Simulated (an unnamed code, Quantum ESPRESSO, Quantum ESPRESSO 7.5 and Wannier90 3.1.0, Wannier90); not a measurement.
# straight Sn chain, spacing 2.75 Å: Wannier functions and conductance

Aim: a Wannier model and the conductance steps that follow from it, for this wire: straight Sn chain, spacing 2.75 Å.

Calculated with Quantum ESPRESSO 7.5 and Wannier90 3.1.0; plane-wave DFT, PBE, GBRV ultrasoft pseudopotentials (cross-check by the unnamed code with PAW datasets).

**1. The structure**

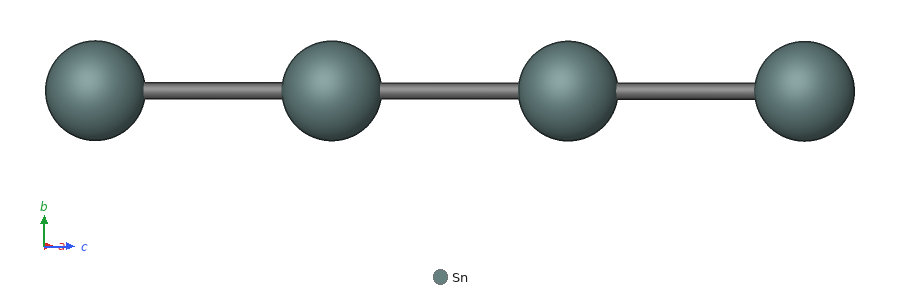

Start, viewed from the side, with the c axis across the page; tin teal. 1×1×3 cells are drawn. Some periodic images of atoms are drawn too.

The cell holds 1 atom: 1 Sn. Cell: a = 8.000 Å, b = 8.000 Å, c = 2.750 Å, α = 90.0°, β = 90.0°, γ = 90.0°. Vacuum lies along a and b. The structure's axis is c.

**2. Ground state**

Input file scf.in:

```
&control
  prefix = 'scf'
  outdir = './out'
  pseudo_dir = './pseudo'
  calculation = 'scf'
  tprnfor = .true.
/
&system
  ibrav = 0
  nat = 1
  ntyp = 1
  ecutwfc = 34
  ecutrho = 170
  occupations = 'smearing'
  smearing = 'mv'
  degauss = 0.005
/
&electrons
  conv_thr = 1e-07
  mixing_beta = 0.4
  electron_maxstep = 120
  mixing_mode = 'local-TF'
/
ATOMIC_SPECIES
  Sn  118.7100  sn_pbe_v1.4.uspp.F.UPF
CELL_PARAMETERS angstrom
  8.00000000000000 0.00000000000000 0.00000000000000
  0.00000000000000 8.00000000000000 0.00000000000000
  0.00000000000000 0.00000000000000 2.75000000000000
ATOMIC_POSITIONS crystal
  Sn  0.000000000000 0.000000000000 0.000000000000
K_POINTS automatic
  1 1 28 0 0 0
```

Launch:

```console
> OMP_NUM_THREADS=1 mpirun -n 2 pw.x -nk 2 -in scf.in > scf.out
```

What it wrote:

```text
Program PWSCF v.7.5 starts
[citation notice left out]

     Parallel version (MPI & OpenMP), running on       2 processor cores
     Number of MPI processes:                 2
     Threads/MPI process:                     1

     MPI processes distributed on     1 nodes
[...]
Current dimensions of program PWSCF are:
     Max number of different atomic species (ntypx) = 10
     Max number of k-points (npk) =  40000
     Max angular momentum in pseudopotentials (lmaxx) =  4
     Message from routine setup:
     using ibrav=0 with symmetry is DISCOURAGED, use correct ibrav instead

     K-points division:     npool     =       2
     Subspace diagonalization in iterative solution of the eigenvalue problem:
     a serial algorithm will be used

     G-vector sticks info
     --------------------
     sticks:   dense  smooth     PW     G-vecs:    dense   smooth      PW
     Sum        3093    2469    749                44473    31823    5375

     Using Slab Decomposition

     bravais-lattice index     =            0
     lattice parameter (alat)  =      15.1178  a.u.
     unit-cell volume          =    1187.7069 (a.u.)^3
     number of atoms/cell      =            1
     number of atomic types    =            1
     number of electrons       =        14.00
     number of Kohn-Sham states=           11
     kinetic-energy cutoff     =      34.0000  Ry
     charge density cutoff     =     170.0000  Ry
     scf convergence threshold =      1.0E-07
     mixing beta               =       0.4000
     number of iterations used =            8  local-TF  mixing
     Exchange-correlation=  SLA  PW   PBX  PBC
                           (   1   4   3   4   0   0   0)

     celldm(1)=  15.117809  celldm(2)=   0.000000  celldm(3)=   0.000000
     celldm(4)=   0.000000  celldm(5)=   0.000000  celldm(6)=   0.000000

     crystal axes: (cart. coord. in units of alat)
               a(1) = (   1.000000   0.000000   0.000000 )
               a(2) = (   0.000000   1.000000   0.000000 )
               a(3) = (   0.000000   0.000000   0.343750 )

     reciprocal axes: (cart. coord. in units 2 pi/alat)
               b(1) = (  1.000000  0.000000  0.000000 )
               b(2) = (  0.000000  1.000000  0.000000 )
               b(3) = (  0.000000  0.000000  2.909091 )

     PseudoPot. # 1 for Sn read from file:
     ./pseudo/sn_pbe_v1.4.uspp.F.UPF
     Pseudo is Ultrasoft + core correction, Zval = 14.0
     Generated by new atomic code, or converted to UPF format
     Using radial grid of  891 points,  6 beta functions with:
                l(1) =   0
                l(2) =   0
                l(3) =   1
                l(4) =   1
                l(5) =   2
                l(6) =   2
     Q(r) pseudized with  8 coefficients,  rinner =    1.350   1.350   1.350
                                                       1.350   1.350

     atomic species   valence    mass     pseudopotential
     Sn               14.00   118.71000     Sn( 1.00)

     16 Sym. Ops., with inversion, found

   Cartesian axes

     site n.     atom                  positions (alat units)
         1        Sn     tau(   1) = (   0.0000000   0.0000000   0.0000000  )

     number of k points=    15  Marzari-Vanderbilt smearing, width (Ry)=  0.0050
                       cart. coord. in units 2pi/alat
        k(    1) = (   0.0000000   0.0000000   0.0000000), wk =   0.0714286
        k(    2) = (   0.0000000   0.0000000   0.1038961), wk =   0.1428571
        k(    3) = (   0.0000000   0.0000000   0.2077922), wk =   0.1428571
        k(    4) = (   0.0000000   0.0000000   0.3116883), wk =   0.1428571
        k(    5) = (   0.0000000   0.0000000   0.4155844), wk =   0.1428571
        k(    6) = (   0.0000000   0.0000000   0.5194805), wk =   0.1428571
        k(    7) = (   0.0000000   0.0000000   0.6233766), wk =   0.1428571
        k(    8) = (   0.0000000   0.0000000   0.7272727), wk =   0.1428571
        k(    9) = (   0.0000000   0.0000000   0.8311688), wk =   0.1428571
        k(   10) = (   0.0000000   0.0000000   0.9350649), wk =   0.1428571
[...]
k(   15) = (   0.0000000   0.0000000  -1.4545455), wk =   0.0714286

     Dense  grid:    44473 G-vectors     FFT dimensions: (  64,  64,  24)

     Smooth grid:    31823 G-vectors     FFT dimensions: (  60,  60,  20)

     Estimated max dynamical RAM per process >      97.08 MB

     Estimated total dynamical RAM >     183.31 MB

     Initial potential from superposition of free atoms

     starting charge      13.0000, renormalised to      14.0000

     negative rho (up, down):  2.953E-05 0.000E+00
     Starting wfcs are    9 randomized atomic wfcs +    2 random wfcs

     total cpu time spent up to now is        0.5 secs

     per-process dynamical memory:    30.9 Mb

     Self-consistent Calculation

     iteration #  1     ecut=    34.00 Ry     beta= 0.40
     Davidson diagonalization with overlap
     ethr =  1.00E-02,  avg # of iterations =  8.1

     negative rho (up, down):  2.539E-02 0.000E+00

     total cpu time spent up to now is        1.5 secs

     total energy              =    -159.41239718 Ry
     estimated scf accuracy    <       1.31619459 Ry

     iteration #  2     ecut=    34.00 Ry     beta= 0.40
[...]
negative rho (up, down):  1.018E-01 0.000E+00

[...]
total energy              =    -158.99101127 Ry
     estimated scf accuracy    <       0.71674171 Ry

     iteration #  3     ecut=    34.00 Ry     beta= 0.40
[...]
negative rho (up, down):  9.065E-02 0.000E+00

[...]
total energy              =    -159.13896610 Ry
     estimated scf accuracy    <       0.04594636 Ry

     iteration #  4     ecut=    34.00 Ry     beta= 0.40
[...]
negative rho (up, down):  6.033E-02 0.000E+00

[...]
total energy              =    -159.13473184 Ry
     estimated scf accuracy    <       0.01341997 Ry

     iteration #  5     ecut=    34.00 Ry     beta= 0.40
[...]
negative rho (up, down):  7.047E-02 0.000E+00

[...]
total energy              =    -159.14576650 Ry
     estimated scf accuracy    <       0.00627128 Ry

     iteration #  6     ecut=    34.00 Ry     beta= 0.40
[...]
negative rho (up, down):  4.521E-03 0.000E+00

[...]
total energy              =    -159.13370966 Ry
     estimated scf accuracy    <       0.02300983 Ry

     iteration #  7     ecut=    34.00 Ry     beta= 0.40
[...]
c_bands:  1 eigenvalues not converged
[...]
negative rho (up, down):  3.246E-03 0.000E+00

[...]
total energy              =    -159.13433589 Ry
     estimated scf accuracy    <       0.00245437 Ry

     iteration #  8     ecut=    34.00 Ry     beta= 0.40
[...]
negative rho (up, down):  5.778E-04 0.000E+00

[...]
total energy              =    -159.13492133 Ry
     estimated scf accuracy    <       0.00015339 Ry

     iteration #  9     ecut=    34.00 Ry     beta= 0.40
[...]
negative rho (up, down):  2.798E-05 0.000E+00

[...]
total energy              =    -159.13495033 Ry
     estimated scf accuracy    <       0.00001763 Ry

     iteration # 10     ecut=    34.00 Ry     beta= 0.40
[...]
negative rho (up, down):  3.468E-06 0.000E+00

[...]
total energy              =    -159.13494459 Ry
     estimated scf accuracy    <       0.00001775 Ry

     iteration # 11     ecut=    34.00 Ry     beta= 0.40
[...]
negative rho (up, down):  7.173E-07 0.000E+00

[...]
total energy              =    -159.13494439 Ry
     estimated scf accuracy    <       0.00000209 Ry

     iteration # 12     ecut=    34.00 Ry     beta= 0.40
[...]
negative rho (up, down):  1.029E-06 0.000E+00

[...]
End of self-consistent calculation

          k = 0.0000 0.0000 0.0000 (  3949 PWs)   bands (ev):

   -23.7349 -23.3010 -23.3001 -23.1141 -23.1141 -10.3544  -2.8696  -2.8696
     1.0429   2.3029   3.4552

          k = 0.0000 0.0000 0.1039 (  3957 PWs)   bands (ev):

   -23.7247 -23.3007 -23.2999 -23.1182 -23.1182 -10.3291  -2.8409  -2.8409
     1.0676   2.3278   3.4796

          k = 0.0000 0.0000 0.2078 (  3961 PWs)   bands (ev):

   -23.6954 -23.2993 -23.2987 -23.1299 -23.1299 -10.2531  -2.7550  -2.7550
     1.1417   2.4026   3.5534

          k = 0.0000 0.0000 0.3117 (  3969 PWs)   bands (ev):

   -23.6479 -23.2971 -23.2965 -23.1489 -23.1488 -10.1259  -2.6128  -2.6128
     1.2650   2.5273   3.6754

          k = 0.0000 0.0000 0.4156 (  3953 PWs)   bands (ev):

   -23.5838 -23.2943 -23.2937 -23.1730 -23.1730  -9.9465  -2.4155  -2.4155
     1.4371   2.7019   3.8464

          k = 0.0000 0.0000 0.5195 (  3942 PWs)   bands (ev):

   -23.5071 -23.2906 -23.2901 -23.2021 -23.2021  -9.7137  -2.1650  -2.1650
     1.6564   2.9264   4.0665

[...]
the Fermi energy is    -2.1361 ev

!    total energy              =    -159.13494489 Ry
     estimated scf accuracy    <          9.9E-09 Ry
     smearing contrib. (-TS)   =      -0.00003625 Ry
     internal energy E=F+TS    =    -159.13490863 Ry

     The total energy is F=E-TS. E is the sum of the following terms:
     one-electron contribution =    -185.89620718 Ry
     hartree contribution      =      96.68399800 Ry
     xc contribution           =     -42.87105962 Ry
     ewald contribution        =     -27.05163984 Ry

     convergence has been achieved in  12 iterations

     negative rho (up, down):  1.029E-06 0.000E+00

     Forces acting on atoms (cartesian axes, Ry/au):

     atom    1 type  1   force =     0.00000000    0.00000000    0.00000000

     Total force =     0.000000     Total SCF correction =     0.000000

[...]
=------------------------------------------------------------------------------=
   JOB DONE.
=------------------------------------------------------------------------------=
```

The job ended after 11 s (2 MPI ranks of Arm Neoverse V1, shared host; peak memory 0.15 GiB; 21 s of CPU time).

Numbers from this step:

```
free energy  : -2165.1412 eV
Fermi energy : -2.136 eV
```

The program's own clock; routines nest. Time by routine:

| routine | wall time (s) | calls |
| --- | --- | --- |
| PWSCF | 10.07 | 1 |
| electrons | 9.4 | 1 |
| c_bands | 4.67 | 12 |
| cegterg | 4.38 | 96 |
| h_psi | 3.6 | 501 |
| fftw | 3.48 | 7398 |
| vloc_psi | 3.33 | 501 |
| sum_band | 1.68 | 12 |
| mix_rho | 1.65 | 12 |
| newd | 1.01 | 13 |
| ffts | 0.81 | 1268 |
| v_of_rho | 0.46 | 13 |
| init_run | 0.43 | 1 |
| fft | 0.24 | 178 |

The run needed 12 iterations to bring the estimated error under 1e-07 Ry.

**3. Full uniform mesh without symmetry**

Wannier90 needs the states on a whole uniform mesh, listed point by point, without symmetry.

Input file nscf.in:

```
&control
  prefix = 'nscf'
  outdir = './out'
  pseudo_dir = './pseudo'
  calculation = 'nscf'
/
&system
  ibrav = 0
  nat = 1
  ntyp = 1
  ecutwfc = 34
  ecutrho = 170
  occupations = 'smearing'
  smearing = 'mv'
  degauss = 0.005
  nosym = .true.
  noinv = .true.
  nbnd = 17
/
&electrons
  conv_thr = 1e-09
  mixing_beta = 0.4
  electron_maxstep = 120
  mixing_mode = 'local-TF'
  diago_full_acc = .true.
/
ATOMIC_SPECIES
  Sn  118.7100  sn_pbe_v1.4.uspp.F.UPF
CELL_PARAMETERS angstrom
  8.00000000000000 0.00000000000000 0.00000000000000
  0.00000000000000 8.00000000000000 0.00000000000000
  0.00000000000000 0.00000000000000 2.75000000000000
ATOMIC_POSITIONS crystal
  Sn  0.000000000000 0.000000000000 0.000000000000
K_POINTS crystal
14
  0.0000000000 0.0000000000 0.0000000000 0.0714285714
  0.0000000000 0.0000000000 0.0714285714 0.0714285714
  0.0000000000 0.0000000000 0.1428571429 0.0714285714
  0.0000000000 0.0000000000 0.2142857143 0.0714285714
  0.0000000000 0.0000000000 0.2857142857 0.0714285714
  0.0000000000 0.0000000000 0.3571428571 0.0714285714
  0.0000000000 0.0000000000 0.4285714286 0.0714285714
  0.0000000000 0.0000000000 0.5000000000 0.0714285714
  0.0000000000 0.0000000000 0.5714285714 0.0714285714
  0.0000000000 0.0000000000 0.6428571429 0.0714285714
  0.0000000000 0.0000000000 0.7142857143 0.0714285714
  0.0000000000 0.0000000000 0.7857142857 0.0714285714
  0.0000000000 0.0000000000 0.8571428571 0.0714285714
  0.0000000000 0.0000000000 0.9285714286 0.0714285714
```

Launch:

```console
> cp -r out/scf.save out/nscf.save
> cp out/scf.xml out/nscf.xml
> OMP_NUM_THREADS=1 mpirun -n 2 pw.x -nk 1 -in nscf.in > nscf.out
```

What it wrote:

```text
[banner, memory and clock lines left out]
Program PWSCF v.7.5 starts
[citation notice left out]

[...]
bravais-lattice index     =            0
     lattice parameter (alat)  =      15.1178  a.u.
     unit-cell volume          =    1187.7069 (a.u.)^3
     number of atoms/cell      =            1
     number of atomic types    =            1
     number of electrons       =        14.00
     number of Kohn-Sham states=           17
     kinetic-energy cutoff     =      34.0000  Ry
     charge density cutoff     =     170.0000  Ry
     Exchange-correlation=  SLA  PW   PBX  PBC
                           (   1   4   3   4   0   0   0)

[...]
PseudoPot. # 1 for Sn read from file:
     ./pseudo/sn_pbe_v1.4.uspp.F.UPF
     Pseudo is Ultrasoft + core correction, Zval = 14.0
     Generated by new atomic code, or converted to UPF format
     Using radial grid of  891 points,  6 beta functions with:
                l(1) =   0
                l(2) =   0
                l(3) =   1
                l(4) =   1
                l(5) =   2
                l(6) =   2
     Q(r) pseudized with  8 coefficients,  rinner =    1.350   1.350   1.350
                                                       1.350   1.350

     atomic species   valence    mass     pseudopotential
     Sn               14.00   118.71000     Sn( 1.00)

     No symmetry found

[...]
number of k points=    14  Marzari-Vanderbilt smearing, width (Ry)=  0.0050
[...]
Dense  grid:    44473 G-vectors     FFT dimensions: (  64,  64,  24)

     Smooth grid:    31823 G-vectors     FFT dimensions: (  60,  60,  20)

     The potential is recalculated from file :
     ./out/nscf.save/charge-density

     negative rho (up, down):  1.029E-06 0.000E+00
     Starting wfcs are    9 randomized atomic wfcs +    8 random wfcs

     Band Structure Calculation
     Davidson diagonalization with overlap

     ethr =  7.14E-12,  avg # of iterations = 56.4

     End of band structure calculation

          k = 0.0000 0.0000 0.0000 (  3949 PWs)   bands (ev):

   -23.7341 -23.3004 -23.2994 -23.1134 -23.1134 -10.3540  -2.8694  -2.8694
     1.0442   2.3044   3.4553   3.9642   3.9642   4.5542   6.6706   6.6706
     7.2396

          k = 0.0000 0.0000 0.2078 (  3961 PWs)   bands (ev):

   -23.6947 -23.2986 -23.2980 -23.1292 -23.1292 -10.2528  -2.7548  -2.7548
     1.1430   2.4042   3.5531   4.0673   4.0673   4.6491   6.7751   6.7751
     7.3338

[...]
the Fermi energy is    -1.8802 ev
     (compare with:    -2.1361 eV, computed in scf)

[...]
```

Run time: 8.5 s. Hardware: 2 MPI ranks; peak memory 0.11 GiB; 17 s of CPU time.

Numbers from this step:

```
Fermi energy : -1.880 eV
```

The program's own clock; routines nest. Time by routine:

| routine | wall time (s) | calls |
| --- | --- | --- |
| PWSCF | 7.93 | 1 |
| electrons | 7.64 | 1 |
| c_bands | 7.64 | 1 |
| cegterg | 7.42 | 44 |
| h_psi | 5.64 | 847 |
| vloc_psi | 5.3 | 847 |
| fftw | 4.86 | 15448 |
| cdiaghg | 0.27 | 803 |
| init_run | 0.19 | 1 |
| h_psi:calbec | 0.17 | 847 |
| calbec | 0.17 | 847 |
| s_psi | 0.14 | 847 |
| add_vuspsi | 0.14 | 847 |
| newd | 0.08 | 1 |

(Continued in part 2 of 5.)

[Logs are printed without paths, hosts, clocks, repeated set-up lines and the standing remarks that a program may print on its own settings, such as how far it seeks lower states.]

[Hosts, paths, dates, database ids (printed as entryN), source tags and the programs' standing remarks are cut or masked in the printed files.]

[Maps of the electrostatic potential energy from the unnamed code leave out the sawtooth potential of an applied field or a dipole correction, so their vacuum need not be flat; planar profiles and work functions include it.]
